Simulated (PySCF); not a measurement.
**C2H5FGeO2: core binding energies at several levels of theory**

How much do the core binding energies of C2H5FGeO2 (`[F][GeH]1[O]CC[O]1`) depend on the level of theory, and what does each level cost?

The runs use PySCF 2.14.0, with density-fitted response routines of our own; the level of theory stands in each step. All values are computed, except where a source is named. Atoms are numbered from 0 throughout.

### Step 1. The molecule as given

11 atoms, charge 0, multiplicity 1; geometry from: GFN2-xTB. The atoms were then displaced at random by about 0.01 Å, so the start is not that level's minimum.

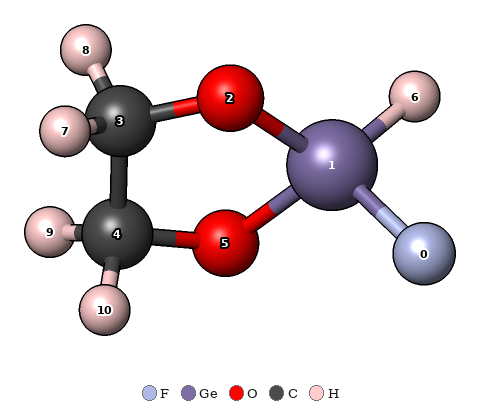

As it starts; fluorine light blue, germanium purple, oxygen red, carbon dark grey, hydrogen pink, atoms numbered.

### Step 2. Geometry optimisation at PBE0-D3(BJ)/def2-SVP

Job settings and geometry (Å):

```
{"job": {"xc": "PBE0", "basis": "def2-SVP", "d3": "d3bj", "grid": 1, "shake": 0.01, "kind": "geom"}, "charge": 0, "multiplicity": 1}
F      2.189900    -0.581760     1.781220
Ge     1.554810    -0.183720     0.192370
O      0.459430     1.198580     0.333050
C     -0.765280     0.886880    -0.190740
C     -0.991020    -0.652400    -0.179800
O      0.274960    -1.263480    -0.322500
H      2.782620    -0.143520    -0.666530
H     -1.533840     1.384320     0.425580
H     -0.866280     1.265750    -1.193680
H     -1.627080    -0.975020    -0.983880
H     -1.440090    -0.961460     0.789260
```

On the command line:

```sh
$ OMP_NUM_THREADS=1 python probes_run.py task.json out
```

The driver reads the jobs from task.json and runs them one after another.

Log:

```text
step   0  E = -2405.45531621  max force = 0.032583
step   1  E = -2405.45804163  max force = 0.019047
step   2  E = -2405.45970282  max force = 0.002713
step   3  E = -2405.45990637  max force = 0.001344
step   4  E = -2405.45996502  max force = 0.000984
step   5  E = -2405.46000519  max force = 0.001017
step   6  E = -2405.46005144  max force = 0.000808
step   7  E = -2405.46007010  max force = 0.000493
step   8  E = -2405.46008018  max force = 0.000148
optimisation converged
```

Wall time 55 s (1 thread of Arm Neoverse V2, shared host); peak memory 0.51 GiB.

Along the way:

| step | energy from step 0 (eV) | largest force component (eV/Å) |
| --- | --- | --- |
| 0 | 0.0000 | 1.6755 |
| 1 | -0.0742 | 0.9794 |
| 2 | -0.1194 | 0.1395 |
| 3 | -0.1249 | 0.0691 |
| 4 | -0.1265 | 0.0506 |
| 5 | -0.1276 | 0.0523 |
| 6 | -0.1289 | 0.0415 |
| 7 | -0.1294 | 0.0254 |
| 8 | -0.1296 | 0.0076 |

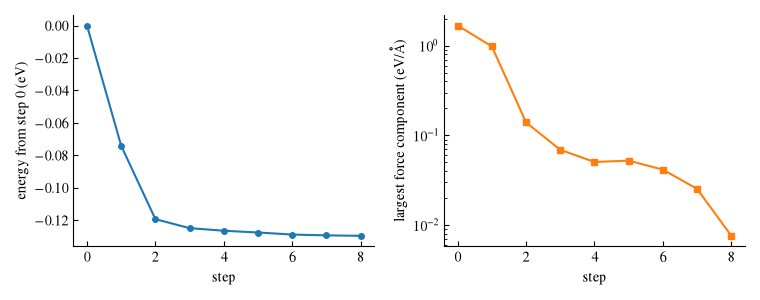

Energy and force, step by step.

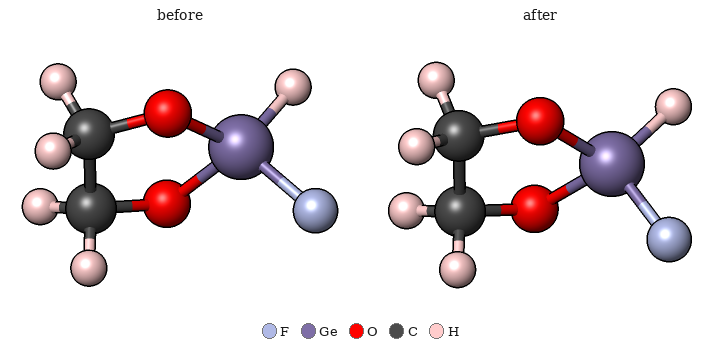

Before and after, at one scale.

Distances of close pairs at the start and the end, largest changes first:

| bond | before (Å) | after (Å) | change (Å) |
| --- | --- | --- | --- |
| O2–C3 | 1.368 | 1.418 | +0.050 |
| C3–H8 | 1.077 | 1.106 | +0.029 |
| F0–Ge1 | 1.757 | 1.730 | -0.026 |
| C4–H9 | 1.075 | 1.101 | +0.026 |
| C3–C4 | 1.556 | 1.533 | -0.023 |
| Ge1–H6 | 1.499 | 1.520 | +0.021 |
| Ge1–O5 | 1.752 | 1.771 | +0.019 |
| C4–O5 | 1.413 | 1.419 | +0.006 |

The final coordinates are the input of the step that follows.

| at the end point | value |
| --- | --- |
| point group (found at 0.08 Å tolerance) | C1 |
| rotational constants (GHz, main isotopes) | 4.683, 2.195, 1.900 |
| dipole moment (D) | 2.13 |

### Step 3. Core holes by ΔSCF: SCAN, X2C

Job settings and geometry (Å):

```
{"job": {"kind": "xps"}, "charge": 0, "multiplicity": 1}
F      1.825872    -0.715831     1.982969
Ge     1.517051    -0.246217     0.346289
O      0.503114     1.205253     0.370975
C     -0.716227     0.909767    -0.290136
C     -0.964085    -0.601917    -0.230400
O      0.277298    -1.270191    -0.394865
H      2.857371    -0.201367    -0.369775
H     -1.533692     1.462513     0.199137
H     -0.658697     1.245544    -1.342629
H     -1.650437    -0.923198    -1.028923
H     -1.413609    -0.879036     0.741559
```

Level: delta-SCF UKS SCAN, pcX-2 on the ionised atom, pcseg-1 elsewhere, spin-free X2C.

Log:

```text
ground state, core basis on atom 0 (F), 153 functions
  cycle   1  E = -2423.42203333  |g| = 1.04e+00
  cycle   2  E = -2422.81936560  |g| = 2.10e+00
  cycle   3  E = -2423.61286211  |g| = 1.14e-01
  cycle   4  E = -2423.61363770  |g| = 1.10e-01
  cycle   5  E = -2423.61556183  |g| = 2.22e-02
  cycle   6  E = -2423.61564894  |g| = 8.67e-03
  cycle   7  E = -2423.61566238  |g| = 2.25e-03
  cycle   8  E = -2423.61566281  |g| = 1.24e-03
  cycle   9  E = -2423.61566255  |g| = 3.17e-04
  E(ground) = -2423.75575448 Eh
hole in F 1s of atom 0
  cycle   1  E = -2397.28299273  |g| = 2.59e+00
  cycle   2  E = -2397.09680765  |g| = 2.20e+00
  cycle   3  E = -2398.05967178  |g| = 5.70e-01
  cycle   4  E = -2398.05436969  |g| = 5.80e-01
  cycle   5  E = -2398.19144671  |g| = 5.37e-02
  cycle   6  E = -2398.19228336  |g| = 2.91e-02
  cycle   7  E = -2398.19266866  |g| = 9.11e-03
  cycle   8  E = -2398.19269137  |g| = 6.42e-03
  cycle   9  E = -2398.19270320  |g| = 1.34e-03
  cycle  10  E = -2398.19270569  |g| = 3.03e-04
  E(ion) = -2398.33983266 Eh   <S^2> = 0.7575   hole on atom = 1.000   binding energy = 691.602 eV
ground state, core basis on atom 2 (O), 153 functions
  cycle   1  E = -2423.60279175  |g| = 1.40e-01
  cycle   2  E = -2423.59654580  |g| = 2.19e-01
  cycle   3  E = -2423.60436167  |g| = 4.21e-02
  cycle   4  E = -2423.60460964  |g| = 1.88e-02
  cycle   5  E = -2423.60466720  |g| = 3.17e-03
  cycle   6  E = -2423.60466843  |g| = 1.09e-03
  cycle   7  E = -2423.60467251  |g| = 1.91e-04
  E(ground) = -2423.73958875 Eh
hole in O 1s of atom 2
  cycle   1  E = -2402.98695022  |g| = 2.23e+00
  cycle   2  E = -2402.25083556  |g| = 2.37e+00
  cycle   3  E = -2403.69137461  |g| = 6.04e-01
  cycle   4  E = -2403.70465470  |g| = 5.50e-01
  cycle   5  E = -2403.81978358  |g| = 9.96e-02
  cycle   6  E = -2403.82243141  |g| = 5.77e-02
  cycle   7  E = -2403.82353885  |g| = 1.60e-02
  cycle   8  E = -2403.82362679  |g| = 5.45e-03
  cycle   9  E = -2403.82364039  |g| = 9.89e-04
  cycle  10  E = -2403.82364005  |g| = 3.32e-04
  E(ion) = -2403.95911690 Eh   <S^2> = 0.7634   hole on atom = 1.000   binding energy = 538.254 eV
ground state, core basis on atom 3 (C), 153 functions
  cycle   1  E = -2423.57280429  |g| = 1.04e-01
  cycle   2  E = -2423.56768007  |g| = 1.86e-01
  cycle   3  E = -2423.57412450  |g| = 2.40e-02
  cycle   4  E = -2423.57419428  |g| = 1.66e-02
  cycle   5  E = -2423.57424631  |g| = 1.72e-03
  cycle   6  E = -2423.57423883  |g| = 8.13e-04
  cycle   7  E = -2423.57424274  |g| = 1.19e-04
  E(ground) = -2423.71164031 Eh
hole in C 1s of atom 3
  cycle   1  E = -2412.26471003  |g| = 1.51e+00
  cycle   2  E = -2411.00211184  |g| = 2.20e+00
  cycle   3  E = -2412.72099985  |g| = 5.06e-01
  cycle   4  E = -2412.74475653  |g| = 4.55e-01
  cycle   5  E = -2412.81891210  |g| = 8.90e-02
  cycle   6  E = -2412.82130266  |g| = 4.06e-02
  cycle   7  E = -2412.82192052  |g| = 1.27e-02
  cycle   8  E = -2412.82199140  |g| = 4.98e-03
  cycle   9  E = -2412.82200828  |g| = 3.85e-03
  cycle  10  E = -2412.82201406  |g| = 1.90e-03
  cycle  11  E = -2412.82201891  |g| = 5.07e-04
  cycle  12  E = -2412.82201662  |g| = 1.65e-04
  E(ion) = -2412.95871260 Eh   <S^2> = 0.7738   hole on atom = 1.000   binding energy = 292.602 eV
```

Run time: 19 s. Hardware: 1 thread of Arm Neoverse V2, shared host; peak memory 0.52 GiB.

Binding energies by hole, beside the orbital energy of the ground state; the difference holds orbital relaxation and, for a density functional, its self-interaction error:

| hole | stands for | environment | ΔSCF (eV) | −ε (eV) | ⟨S²⟩ |
| --- | --- | --- | --- | --- | --- |
| F1s on F0 | F0 | fluorine bonded to Ge | 691.60 | 666.1 | 0.757 |
| O1s on O2 | O2, O5 | oxygen bonded to C, Ge, in a 5-membered ring | 538.25 | 517.0 | 0.763 |
| C1s on C3 | C3, C4 | sp3 CH2 bonded to O | 292.60 | 275.4 | 0.774 |

Each hole run stands for the others of its class of like atoms.

### Step 4. X-ray photoelectron lines: B3LYP, X2C

Same as in step 3 but for these lines:

```diff
@@ -1,2 +1,2 @@
-{"job": {"kind": "xps"}, "charge": 0, "multiplicity": 1}
+{"job": {"kind": "xps", "xc": "B3LYP"}, "charge": 0, "multiplicity": 1}
 F      1.825872    -0.715831     1.982969
```

With the program's defaults for keys left out, this is: delta-SCF UKS B3LYP, pcX-2 on the ionised atom, pcseg-1 elsewhere, spin-free X2C.

Log:

```text
ground state, core basis on atom 0 (F), 153 functions
  cycle   1  E = -2423.61049732  |g| = 1.06e+00
  cycle   2  E = -2423.15574807  |g| = 1.92e+00
  cycle   3  E = -2423.81764618  |g| = 6.61e-02
  cycle   4  E = -2423.81804597  |g| = 5.18e-02
  cycle   5  E = -2423.81845275  |g| = 1.78e-02
  cycle   6  E = -2423.81850614  |g| = 3.24e-03
  cycle   7  E = -2423.81850632  |g| = 7.77e-04
  cycle   8  E = -2423.81850672  |g| = 3.53e-04
  E(ground) = -2423.82224458 Eh
hole in F 1s of atom 0
  cycle   1  E = -2397.49591734  |g| = 2.60e+00
  cycle   2  E = -2397.47486129  |g| = 2.15e+00
  cycle   3  E = -2398.35637833  |g| = 3.99e-01
  cycle   4  E = -2398.34352012  |g| = 4.16e-01
  cycle   5  E = -2398.41215145  |g| = 2.71e-02
  cycle   6  E = -2398.41232626  |g| = 1.73e-02
  cycle   7  E = -2398.41243999  |g| = 6.75e-03
  cycle   8  E = -2398.41245660  |g| = 1.43e-03
  cycle   9  E = -2398.41245725  |g| = 3.12e-04
  E(ion) = -2398.41590427 Eh   <S^2> = 0.7549   hole on atom = 1.000   binding energy = 691.342 eV
ground state, core basis on atom 2 (O), 153 functions
  cycle   1  E = -2423.79834474  |g| = 9.29e-02
  cycle   2  E = -2423.79667115  |g| = 1.21e-01
  cycle   3  E = -2423.79900246  |g| = 2.71e-02
  cycle   4  E = -2423.79911669  |g| = 9.13e-03
  cycle   5  E = -2423.79912822  |g| = 1.77e-03
  cycle   6  E = -2423.79912572  |g| = 4.06e-04
  E(ground) = -2423.80300194 Eh
hole in O 1s of atom 2
  cycle   1  E = -2403.19678911  |g| = 2.24e+00
  cycle   2  E = -2402.67109632  |g| = 2.29e+00
  cycle   3  E = -2403.96488674  |g| = 4.30e-01
  cycle   4  E = -2403.97982209  |g| = 3.52e-01
  cycle   5  E = -2404.02601243  |g| = 5.48e-02
  cycle   6  E = -2404.02687559  |g| = 2.47e-02
  cycle   7  E = -2404.02708607  |g| = 5.71e-03
  cycle   8  E = -2404.02709621  |g| = 2.12e-03
  cycle   9  E = -2404.02709882  |g| = 3.51e-04
  E(ion) = -2404.03081773 Eh   <S^2> = 0.7576   hole on atom = 1.000   binding energy = 538.029 eV
ground state, core basis on atom 3 (C), 153 functions
  cycle   1  E = -2423.76859514  |g| = 7.60e-02
  cycle   2  E = -2423.76687365  |g| = 1.16e-01
  cycle   3  E = -2423.76930259  |g| = 1.55e-02
  cycle   4  E = -2423.76933074  |g| = 9.18e-03
  cycle   5  E = -2423.76934761  |g| = 1.38e-03
  cycle   6  E = -2423.76934737  |g| = 3.65e-04
  E(ground) = -2423.77361982 Eh
hole in C 1s of atom 3
  cycle   1  E = -2412.46369116  |g| = 1.51e+00
  cycle   2  E = -2411.70817141  |g| = 1.94e+00
  cycle   3  E = -2412.96544160  |g| = 3.60e-01
  cycle   4  E = -2412.99224985  |g| = 2.47e-01
  cycle   5  E = -2413.01424638  |g| = 4.12e-02
  cycle   6  E = -2413.01479750  |g| = 1.89e-02
  cycle   7  E = -2413.01492469  |g| = 4.04e-03
  cycle   8  E = -2413.01493467  |g| = 1.32e-03
  cycle   9  E = -2413.01493578  |g| = 8.98e-04
  cycle  10  E = -2413.01493471  |g| = 4.26e-04
  E(ion) = -2413.01909302 Eh   <S^2> = 0.7614   hole on atom = 1.000   binding energy = 292.646 eV
```

Run time: 27 s. Hardware: 1 thread of Arm Neoverse V2, shared host; peak memory 0.6 GiB.

The holes in one table. −ε is the ground-state orbital energy:

| hole | stands for | environment | ΔSCF (eV) | −ε (eV) | ⟨S²⟩ |
| --- | --- | --- | --- | --- | --- |
| F1s on F0 | F0 | fluorine bonded to Ge | 691.34 | 671.6 | 0.755 |
| O1s on O2 | O2, O5 | oxygen bonded to C, Ge, in a 5-membered ring | 538.03 | 521.2 | 0.758 |
| C1s on C3 | C3, C4 | sp3 CH2 bonded to O | 292.65 | 278.7 | 0.761 |

Each hole run stands for the others of its class of like atoms.

### Step 5. Core holes by ΔSCF: PBE0, X2C

Same as in step 4 but for these lines:

```diff
@@ -1,2 +1,2 @@
-{"job": {"kind": "xps", "xc": "B3LYP"}, "charge": 0, "multiplicity": 1}
+{"job": {"kind": "xps", "xc": "PBE0"}, "charge": 0, "multiplicity": 1}
 F      1.825872    -0.715831     1.982969
```

Level: delta-SCF UKS PBE0, pcX-2 on the ionised atom, pcseg-1 elsewhere, spin-free X2C.

Log:

```text
ground state, core basis on atom 0 (F), 153 functions
  cycle   1  E = -2422.97710476  |g| = 9.72e-01
  cycle   2  E = -2422.69125193  |g| = 1.61e+00
  cycle   3  E = -2423.15227838  |g| = 5.47e-02
  cycle   4  E = -2423.15259674  |g| = 3.79e-02
  cycle   5  E = -2423.15281325  |g| = 1.38e-02
  cycle   6  E = -2423.15284318  |g| = 2.35e-03
  cycle   7  E = -2423.15284524  |g| = 5.96e-04
  cycle   8  E = -2423.15284497  |g| = 2.62e-04
  E(ground) = -2423.15584781 Eh
hole in F 1s of atom 0
  cycle   1  E = -2396.84937039  |g| = 2.60e+00
  cycle   2  E = -2396.94307013  |g| = 2.03e+00
  cycle   3  E = -2397.73025979  |g| = 3.38e-01
  cycle   4  E = -2397.72587945  |g| = 3.30e-01
  cycle   5  E = -2397.76896328  |g| = 2.19e-02
  cycle   6  E = -2397.76908807  |g| = 1.26e-02
  cycle   7  E = -2397.76914899  |g| = 4.75e-03
  cycle   8  E = -2397.76915889  |g| = 1.23e-03
  cycle   9  E = -2397.76915865  |g| = 2.87e-04
  E(ion) = -2397.77184564 Eh   <S^2> = 0.7555   hole on atom = 1.000   binding energy = 690.734 eV
ground state, core basis on atom 2 (O), 153 functions
  cycle   1  E = -2423.13289709  |g| = 1.21e-01
  cycle   2  E = -2423.13093992  |g| = 1.37e-01
  cycle   3  E = -2423.13387392  |g| = 3.53e-02
  cycle   4  E = -2423.13406746  |g| = 9.21e-03
  cycle   5  E = -2423.13408121  |g| = 1.52e-03
  cycle   6  E = -2423.13408181  |g| = 3.62e-04
  E(ground) = -2423.13715375 Eh
hole in O 1s of atom 2
  cycle   1  E = -2402.54506404  |g| = 2.24e+00
  cycle   2  E = -2402.16148764  |g| = 2.17e+00
  cycle   3  E = -2403.32705557  |g| = 3.92e-01
  cycle   4  E = -2403.34695672  |g| = 2.86e-01
  cycle   5  E = -2403.37759646  |g| = 4.63e-02
  cycle   6  E = -2403.37824675  |g| = 1.82e-02
  cycle   7  E = -2403.37836344  |g| = 4.53e-03
  cycle   8  E = -2403.37836947  |g| = 1.92e-03
  cycle   9  E = -2403.37837125  |g| = 3.95e-04
  E(ion) = -2403.38127504 Eh   <S^2> = 0.7591   hole on atom = 1.000   binding energy = 537.585 eV
ground state, core basis on atom 3 (C), 153 functions
  cycle   1  E = -2423.10341233  |g| = 9.17e-02
  cycle   2  E = -2423.10163953  |g| = 1.21e-01
  cycle   3  E = -2423.10426322  |g| = 2.10e-02
  cycle   4  E = -2423.10433197  |g| = 8.79e-03
  cycle   5  E = -2423.10434768  |g| = 1.11e-03
  cycle   6  E = -2423.10434794  |g| = 3.22e-04
  E(ground) = -2423.10777121 Eh
hole in C 1s of atom 3
  cycle   1  E = -2411.82060195  |g| = 1.51e+00
  cycle   2  E = -2411.25422500  |g| = 1.79e+00
  cycle   3  E = -2412.32523747  |g| = 3.43e-01
  cycle   4  E = -2412.35381529  |g| = 2.09e-01
  cycle   5  E = -2412.36972830  |g| = 3.39e-02
  cycle   6  E = -2412.37013731  |g| = 1.37e-02
  cycle   7  E = -2412.37020505  |g| = 3.93e-03
  cycle   8  E = -2412.37021203  |g| = 1.43e-03
  cycle   9  E = -2412.37021755  |g| = 9.35e-04
  cycle  10  E = -2412.37021794  |g| = 3.89e-04
  E(ion) = -2412.37355292 Eh   <S^2> = 0.7651   hole on atom = 1.000   binding energy = 292.093 eV
```

Wall time 28 s (1 thread of Arm Neoverse V2, shared host); peak memory 0.6 GiB.

The holes in one table. −ε is the ground-state orbital energy:

| hole | stands for | environment | ΔSCF (eV) | −ε (eV) | ⟨S²⟩ |
| --- | --- | --- | --- | --- | --- |
| F1s on F0 | F0 | fluorine bonded to Ge | 690.73 | 674.0 | 0.755 |
| O1s on O2 | O2, O5 | oxygen bonded to C, Ge, in a 5-membered ring | 537.58 | 523.4 | 0.759 |
| C1s on C3 | C3, C4 | sp3 CH2 bonded to O | 292.09 | 280.1 | 0.765 |

Each hole run stands for the others of its class of like atoms.

### Step 6. X-ray photoelectron lines: PBE, X2C

Same as in step 5 but for these lines:

```diff
@@ -1,2 +1,2 @@
-{"job": {"kind": "xps", "xc": "PBE0"}, "charge": 0, "multiplicity": 1}
+{"job": {"kind": "xps", "xc": "PBE"}, "charge": 0, "multiplicity": 1}
 F      1.825872    -0.715831     1.982969
```

Method: delta-SCF UKS PBE, pcX-2 on the ionised atom, pcseg-1 elsewhere, spin-free X2C.

Log:

```text
ground state, core basis on atom 0 (F), 153 functions
  cycle   1  E = -2422.88080059  |g| = 1.10e+00
  cycle   2  E = -2421.89275941  |g| = 2.52e+00
  cycle   3  E = -2423.10546425  |g| = 1.17e-01
  cycle   4  E = -2423.10634817  |g| = 1.15e-01
  cycle   5  E = -2423.10851436  |g| = 3.89e-02
  cycle   6  E = -2423.10878677  |g| = 9.97e-03
  cycle   7  E = -2423.10880933  |g| = 2.14e-03
  cycle   8  E = -2423.10881085  |g| = 1.29e-03
  cycle   9  E = -2423.10880963  |g| = 3.85e-04
  E(ground) = -2423.11289985 Eh
hole in F 1s of atom 0
  cycle   1  E = -2396.81063892  |g| = 2.62e+00
  cycle   2  E = -2396.33194907  |g| = 2.46e+00
  cycle   3  E = -2397.52762055  |g| = 7.09e-01
  cycle   4  E = -2397.49846689  |g| = 7.57e-01
  cycle   5  E = -2397.73219761  |g| = 9.88e-02
  cycle   6  E = -2397.73170185  |g| = 1.08e-01
  cycle   7  E = -2397.73612290  |g| = 2.85e-02
  cycle   8  E = -2397.73646244  |g| = 5.50e-03
  cycle   9  E = -2397.73647880  |g| = 1.29e-03
  cycle  10  E = -2397.73647942  |g| = 1.81e-04
  E(ion) = -2397.74019242 Eh   <S^2> = 0.7545   hole on atom = 1.000   binding energy = 690.427 eV
ground state, core basis on atom 2 (O), 153 functions
  cycle   1  E = -2423.08823815  |g| = 1.36e-01
  cycle   2  E = -2423.08335233  |g| = 1.86e-01
  cycle   3  E = -2423.08843029  |g| = 7.31e-02
  cycle   4  E = -2423.08929449  |g| = 2.05e-02
  cycle   5  E = -2423.08936331  |g| = 4.26e-03
  cycle   6  E = -2423.08937064  |g| = 1.39e-03
  cycle   7  E = -2423.08936863  |g| = 3.45e-04
  E(ground) = -2423.09361644 Eh
hole in O 1s of atom 2
  cycle   1  E = -2402.51035564  |g| = 2.26e+00
  cycle   2  E = -2401.07922215  |g| = 2.78e+00
  cycle   3  E = -2403.07488059  |g| = 8.14e-01
  cycle   4  E = -2403.09830755  |g| = 7.84e-01
  cycle   5  E = -2403.33066111  |g| = 1.90e-01
  cycle   6  E = -2403.34130061  |g| = 1.07e-01
  cycle   7  E = -2403.34493956  |g| = 3.29e-02
  cycle   8  E = -2403.34532932  |g| = 9.49e-03
  cycle   9  E = -2403.34536262  |g| = 1.01e-03
  cycle  10  E = -2403.34536400  |g| = 4.28e-04
  E(ion) = -2403.34940164 Eh   <S^2> = 0.7573   hole on atom = 1.000   binding energy = 537.267 eV
ground state, core basis on atom 3 (C), 153 functions
  cycle   1  E = -2423.05894447  |g| = 1.05e-01
  cycle   2  E = -2423.05412305  |g| = 1.78e-01
  cycle   3  E = -2423.05968942  |g| = 4.06e-02
  cycle   4  E = -2423.05990258  |g| = 2.33e-02
  cycle   5  E = -2423.06001327  |g| = 3.37e-03
  cycle   6  E = -2423.06001602  |g| = 1.01e-03
  cycle   7  E = -2423.06001733  |g| = 3.18e-04
  E(ground) = -2423.06475155 Eh
hole in C 1s of atom 3
  cycle   1  E = -2411.79142619  |g| = 1.52e+00
  cycle   2  E = -2409.17844583  |g| = 2.79e+00
  cycle   3  E = -2411.97177932  |g| = 9.62e-01
  cycle   4  E = -2412.19532711  |g| = 6.35e-01
  cycle   5  E = -2412.33423398  |g| = 1.49e-01
  cycle   6  E = -2412.34019205  |g| = 8.55e-02
  cycle   7  E = -2412.34278957  |g| = 2.03e-02
  cycle   8  E = -2412.34291789  |g| = 9.58e-03
  cycle   9  E = -2412.34294966  |g| = 2.82e-03
  cycle  10  E = -2412.34295387  |g| = 5.45e-04
  cycle  11  E = -2412.34295248  |g| = 2.59e-04
  E(ion) = -2412.34756635 Eh   <S^2> = 0.7620   hole on atom = 1.000   binding energy = 291.629 eV
```

It took 14 s on 1 thread of Arm Neoverse V2, shared host; peak memory 0.52 GiB.

The holes in one table. −ε is the ground-state orbital energy:

| hole | stands for | environment | ΔSCF (eV) | −ε (eV) | ⟨S²⟩ |
| --- | --- | --- | --- | --- | --- |
| F1s on F0 | F0 | fluorine bonded to Ge | 690.43 | 660.0 | 0.755 |
| O1s on O2 | O2, O5 | oxygen bonded to C, Ge, in a 5-membered ring | 537.27 | 511.0 | 0.757 |
| C1s on C3 | C3, C4 | sp3 CH2 bonded to O | 291.63 | 270.8 | 0.762 |

Each hole run stands for the others of its class of like atoms.

[end of part 1 of 2]
